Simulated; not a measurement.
## Run report: CaAu2Si2, single-point calculation

CaAu2Si2 (5 atoms in the cell), computed with DFT r2SCAN, scalar-relativistic, plane waves, PAW, no spin polarisation.

It belongs to a series of runs on one base structure; here: states of the whole zone by energy, transport at constant relaxation time. Figures and captions count atoms from 1; the log counts them from 0 in places.

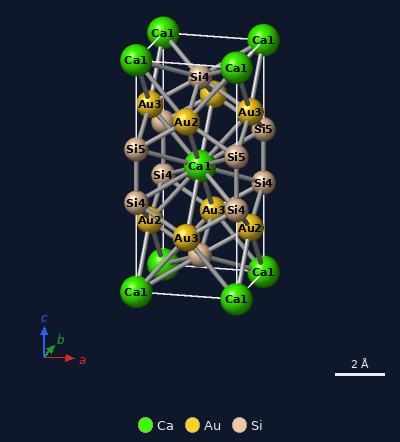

**Figure 1.** The structure as given in the input (ball-and-stick view of the cell 2 times as large as that of the calculation, set on its symmetry axes, seen slightly off an axis; atoms are numbered from 1 in the order of the input).

**Summary**

- outcome: converged
- space group (tolerance 0.01 Å): I4/mmm (139)
- electrons treated: 56
- free energy: −29429.3723 eV
- Fermi energy: 13.229 eV
- gap on the k-point mesh: none (metallic)
- pressure: 0.89 GPa
- largest force (length of the vector): 0.013 eV/Å
- hardware: 8 threads of Arm Neoverse V1, 24 GiB of memory available, shared host
- wall time: 8.9 min (CPU time 70 min)
- peak memory: 2.2 GiB

**Notes**

Spin–orbit coupling is left out, which matters for Au.

**Input**
```yaml
crystal:
  lattice:
    - [-2.1589798158, 2.1589798158, 5.0147292257]
    - [2.1589798158, -2.1589798158, 5.0147292257]
    - [2.1589798158, 2.1589798158, -5.0147292257]
  atoms:
    - { symbol: Ca, position: [0.0, 0.0, 0.0] }
    - { symbol: Au, position: [0.75, 0.25, 0.5] }
    - { symbol: Au, position: [0.25, 0.75, 0.5] }
    - { symbol: Si, position: [0.3850561107, 0.3850561107, 0.0] }
    - { symbol: Si, position: [0.6149438893, 0.6149438893, 0.0] }
basis:
  ecutwfc: 500
  ecutrho_ratio: 4
kpoints:
  mp_grid: { grid: [10, 10, 10] }
hamiltonian:
  xc: r2scan
scf:
  occupations: { method: gaussian, width: 0.05 }
output:
  forces: true
  stress: true
  eigenvalues: true
  states_by_energy: { minimum_broadening: 0.05 }
```

Run as:
```bash
dft run input.yaml --threads 8 --pin off --max-ram 15360MiB --backend cpu --events-out ev --progress --plain --runs-dir out
```

**Output**
```
Engine: dft, aarch64-unknown-linux-gnu
Pseudopotentials: kind: paw
Pseudopotential: Ca, paw, valence charge 10, recommended cutoff 500 eV (meta_gga), Ca.paw
Pseudopotential: Au, paw, valence charge 19, recommended cutoff 500 eV (meta_gga), Au.paw
Pseudopotential: Si, paw, valence charge 4, recommended cutoff 500 eV (meta_gga), Si.paw
Functional definition: r2SCAN
  parameter k0 = 0.174
  parameter k1 = 0.065
  parameter a1 = 4.9479
  exchange = r2scan_x(k0 = k0, k1 = k1, a1 = a1)
  correlation = r2scan_c
Crystal: 5 atoms, lattice volume = 93.499 Å³
Basis set: ecut = 500 eV, 2363 PW (Γ), exchange–correlation on 180×180×180 points (64 copies of the dense FFT grid, shifted against one another)
Bands: 34, of which v1, the nominal top of the filled ones, is band 28 counted from 1 (27 counted from 0)
Symmetry: 16 space group operations
Space group: I4/mmm (ITA 139), of the structure as read, at distance tolerance 4.5e-5 Å
k-points: 102 of 1000
Non-local potential: Ca, projectors of the file, l = 0: 3, l = 1: 2, l = 2: 2
Non-local potential: Au, projectors of the file, l = 0: 3, l = 1: 2, l = 2: 2, l = 3: 1
Non-local potential: Si, projectors of the file, l = 0: 2, l = 1: 2, l = 2: 2
PAW form: soft (Blöchl's): semilocal exchange-correlation on the pseudo side does not see the compensation charge
PAW frozen core: Ca, regenerated for the run's functional (the file was generated under x = pbe(κ = 0.804, μ = 0.2195149727645171), c = pbe(β = 0.06672455060314922))
PAW frozen core: Au, regenerated for the run's functional (the file was generated under x = pbe(κ = 0.804, μ = 0.2195149727645171), c = pbe(β = 0.06672455060314922))
PAW frozen core: Si, regenerated for the run's functional (the file was generated under x = pbe(κ = 0.804, μ = 0.2195149727645171), c = pbe(β = 0.06672455060314922))
PAW one-centre angular grid: Ca, 302 points (default); XC on 160 Gauss nodes
PAW one-centre angular grid: Au, 590 points (default); XC on 160 Gauss nodes
PAW one-centre angular grid: Si, 302 points (default); XC on 160 Gauss nodes
Initial density: superposition of atomic densities (neutral atoms: chi_scale 0, normalization atom), corrected by the library's trained network
Initial wavefunctions: pseudopotential atomic-orbital guess
Functional: x = r2scan, c = r2scan; τ floored in thin density (d = 2e-4 eV/Å³)
SCF iter   1: F=—  HF=-29429.335261 eV  |F-HF|=—  |Δ(HF+E_count)|=         —  Δρ=1.03e-2  dr2=1.82e-1  dr2_τ=3.94e-2  ethr=1.77e-3  ⟨swp⟩=7.6  Hψ=16266  notcnv=0  defer=21
preconditioner: auto → Kerker (q_TF=auto, 2.505 Å⁻¹)  [metal: Δε(μ)=0.024 eV  Ē_g=11.459 eV  σ=0.050 eV  W_gap=0.26  n_scr=30 (ndim 8)  ℏωp=23.7 eV  f_vac=0.000  D(μ)=0.89/eV (n_scr^D=2)]
SCF iter   2: F=—  HF=-29429.378931 eV  |F-HF|=—  |Δ(HF+E_count)|=   4.37e-2  Δρ=4.10e-3  dr2=3.52e-2  dr2_τ=3.03e-3  ethr=3.24e-4  ⟨swp⟩=2.6  Hψ=5981  notcnv=0  defer=164
SCF iter   3: F=—  HF=-29429.373599 eV  |F-HF|=—  |Δ(HF+E_count)|=   5.33e-3  Δρ=1.81e-3  dr2=6.46e-3  dr2_τ=1.50e-4  ethr=6.29e-5  ⟨swp⟩=2.6  Hψ=5100  notcnv=0  defer=164
SCF iter   4: F=—  HF=-29429.372395 eV  |F-HF|=—  |Δ(HF+E_count)|=   1.20e-3  Δρ=4.85e-4  dr2=4.28e-4  dr2_τ=1.32e-5  ethr=1.15e-5  ⟨swp⟩=3.0  Hψ=6345  notcnv=0  defer=164
SCF iter   5: F=—  HF=-29429.372359 eV  |F-HF|=—  |Δ(HF+E_count)|=   3.61e-5  Δρ=1.60e-4  dr2=2.41e-5  dr2_τ=1.48e-6  ethr=7.64e-7  ⟨swp⟩=2.1  Hψ=5180  notcnv=0  defer=164
SCF iter   6: F=—  HF=-29429.372270 eV  |F-HF|=—  |Δ(HF+E_count)|=   8.91e-5  Δρ=3.22e-5  dr2=1.10e-6  dr2_τ=8.63e-8  ethr=4.31e-8  ⟨swp⟩=2.1  Hψ=5111  notcnv=0  defer=164
SCF iter   7: F=-29429.372270 eV  HF=-29429.372270 eV  |F-HF|=3.32e-9  |Δ(HF+E_count)|=   3.57e-7  Δρ=7.31e-6  dr2=8.04e-8  dr2_τ=2.26e-9  ethr=1.79e-10  ⟨swp⟩=10.9  Hψ=17948  notcnv=0
SCF 1 converged in 7 iterations: F = -29429.372270 eV  dr2 = 8.04e-8
  greatest PAW one-centre occupation: 1.003 electrons in one spin orbital (limit 2), on the Au atom at site 2 (counted from 0), in its partial waves of l = 0
```

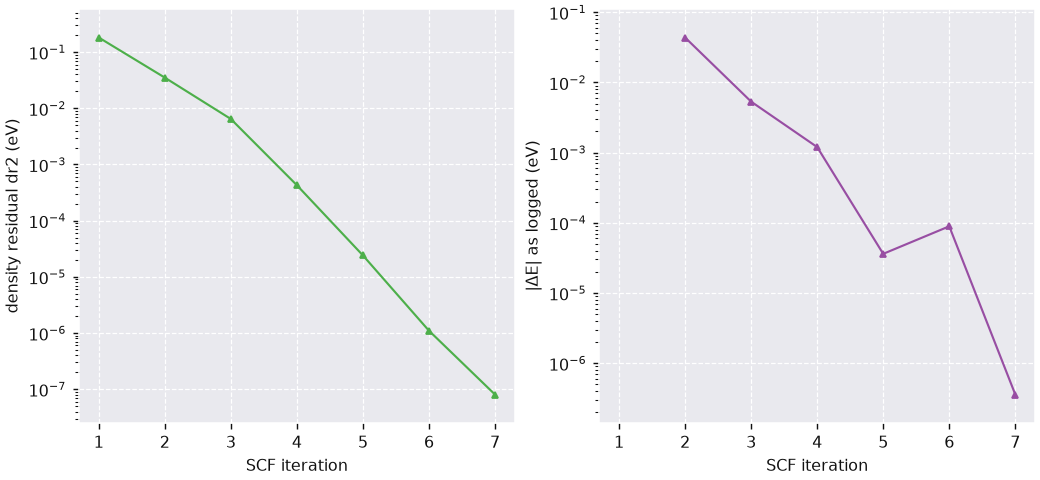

**Figure 2.** Convergence of the self-consistent field: density residual dr2 and size of the energy change against the SCF iteration. The residual falls at every step.

```
NSCF: frozen V_eff on 8 k-points
SCF converged after 7 iterations
Free energy (F): -29429.372270 eV
Harris-Foulkes:  -29429.372270 eV  (|F-HF|=3.32e-9)
Internal energy: -29429.371302 eV  (E = F + TS)
E sigma→0 (E₀):  -29429.371786 eV
Entropy (-TS):   -0.000968 eV (-0.194 meV/atom)
Fermi energy:    13.229236 eV
--- Per-component energies (eV) ---
  E_band       = -805.371566
  E_kinetic    = 1570.437192
  E_local      = -6170.052376  (includes V_loc(G=0)·N_el)
  E_nonlocal   = 257.212307
  E_hartree    = 2601.944317
  E_xc         = -679.375552
  E_vxc        = -913.985431  (∫ρ·V_xc dr)
  E_paw        = -21361.566859  (= ΣΔE_a)
  E_vpaw       = -811.874606  (= ΣTr[D̂ρ^β])
  E_aug_tail   = 0.001527  (compensation charges beyond the density's cutoff)
  E_vtau       = 58.997464  (kinetic-family band-sum trace: ∫τ·v_τ [+ j·A + Jᵃ·Aᵃ] dr)
  E_ewald      = -5647.245678
  E_core_change = -0.726179  (= ΣΔE_core)
  E_smearing   = -0.000968  (= −TS)
  E_closure    = 0.000000  (closes the sum)
  Σ components = -29429.372270   (vs F -29429.372270, Δ=0.00e0)
--- Forces (eV/Å), atoms counted from 1 ---
  atom   1  Ca    -0.00000000     0.00000000    -0.00000000
  atom   2  Au     0.00000000    -0.00000000     0.00000000
  atom   3  Au    -0.00000000    -0.00000000     0.00000000
  atom   4  Si     0.00000000    -0.00000000     0.01313214
  atom   5  Si     0.00000000    -0.00000000    -0.01313214
  max |Σ_I F_I| component: 7.29e-17 eV/Å
--- Stress (GPa, compression-positive) ---
        0.906793       0.000000      -0.000000
        0.000000       0.906793      -0.000000
        0.000000       0.000000       0.844366
  P = ⅓ Tr σ = 0.8860 GPa (8.860 kbar)
--- Band table (eV; the first three rows and the last of 102) ---
  k-point 0: bands = ["-95.5312", "-95.5275", "-46.3939", "-46.3939", "-46.3632", "-46.3518", "-46.3348", "-46.3348", "-29.5795", "-9.7429", "-9.7189", "-9.7189", "1.2903", "4.2407", "5.7398", "6.3891", "6.5154", "6.5154", "8.0856", "8.0856", "8.3483", "8.8100", "9.0722", "9.2388", "9.8299", "11.6589", "11.6589", "13.8177", "13.9313", "13.9313", "14.4481", "16.7227", "16.9004", "17.5508"]
  k-point 1: bands = ["-95.5310", "-95.5277", "-46.3945", "-46.3878", "-46.3626", "-46.3523", "-46.3411", "-46.3343", "-29.5792", "-9.7423", "-9.7226", "-9.7215", "1.4445", "4.3109", "5.8328", "6.3623", "6.5888", "6.6199", "7.7394", "8.0650", "8.3031", "8.6892", "9.1827", "9.2845", "9.4683", "11.2872", "11.5195", "12.8242", "13.4878", "15.1211", "15.5634", "16.8615", "17.3813", "17.5310"]
  k-point 2: bands = ["-95.5305", "-95.5282", "-46.3961", "-46.3718", "-46.3612", "-46.3575", "-46.3537", "-46.3330", "-29.5785", "-9.7410", "-9.7317", "-9.7284", "1.8632", "4.4887", "5.8364", "6.4899", "6.8964", "6.9120", "7.3008", "7.6896", "8.1867", "8.4042", "8.4441", "8.9867", "9.9338", "11.0158", "11.2678", "11.9394", "12.8879", "16.5046", "16.9347", "17.2413", "17.3929", "17.4620"]
  k-point 101: bands = ["-95.5312", "-95.5275", "-46.3939", "-46.3939", "-46.3632", "-46.3518", "-46.3348", "-46.3348", "-29.5792", "-9.7514", "-9.7181", "-9.7181", "2.4244", "2.6793", "5.9404", "6.4053", "6.6188", "6.6188", "7.3513", "7.9612", "7.9612", "8.0330", "8.8133", "9.8298", "11.0309", "11.0309", "13.0290", "13.2739", "15.9808", "16.4764", "16.6277", "16.8813", "16.8813", "17.4094"]
```

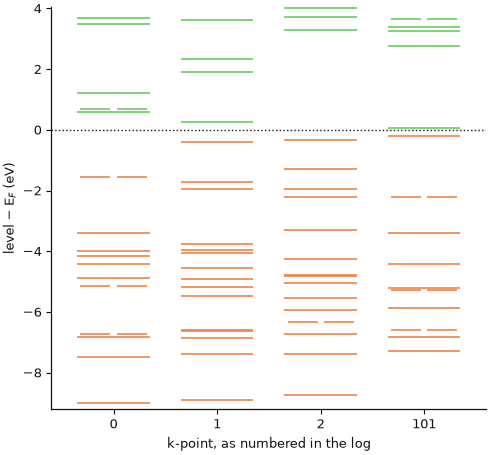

**Figure 3.** Kohn–Sham levels near the Fermi level (dotted) at the few k-points that the log prints; levels within 0.02 eV of each other stand side by side. The system is metallic on the full mesh.
